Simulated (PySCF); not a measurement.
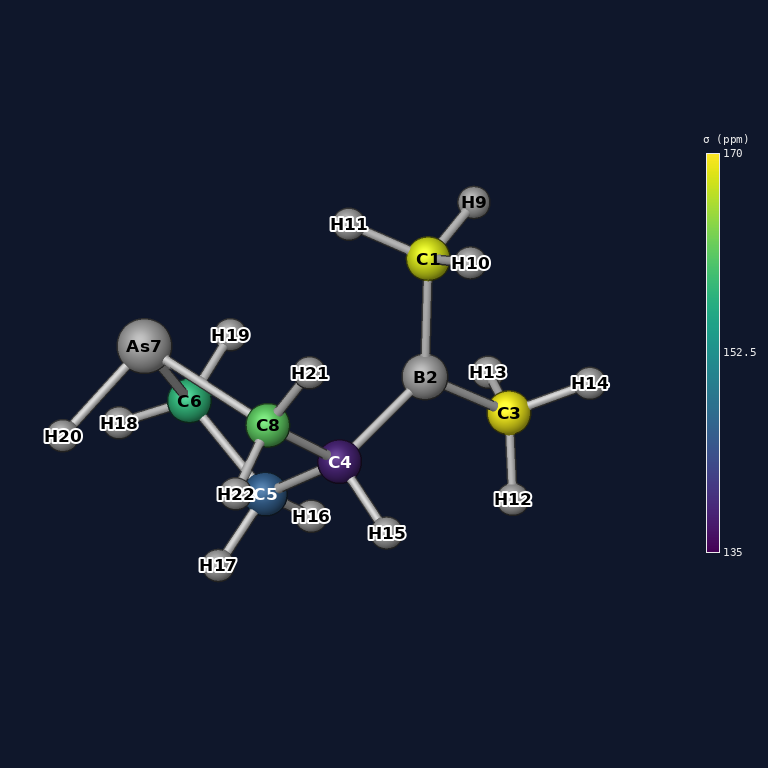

Atoms are coloured by their isotropic NMR shieldings (C only, the others grey). Computed geometry: PBE0-D3(BJ)/def2-SVP optimisation. No frequency run is at hand to confirm it as a minimum. Method: GIAO mPW1PW91/pcSseg-1 NMR shielding, non-relativistic, gas phase (PySCF 2.14.0).

Give the isotropic NMR shieldings of the C atoms atom by atom.

```
atom  σ (ppm)
  C1    167.7
  C3    169.0
  C4    138.5
  C5    145.6
  C6    158.0
  C8    161.3
```

Timing: the mPW1PW91/pcSseg-1 NMR shielding run behind this (22 atoms in its input) took 2.2 min of wall time on one thread of Intel Xeon at 2.5 GHz, with a peak memory of 1.2 GiB. The host was shared with other jobs, which can slow a run.
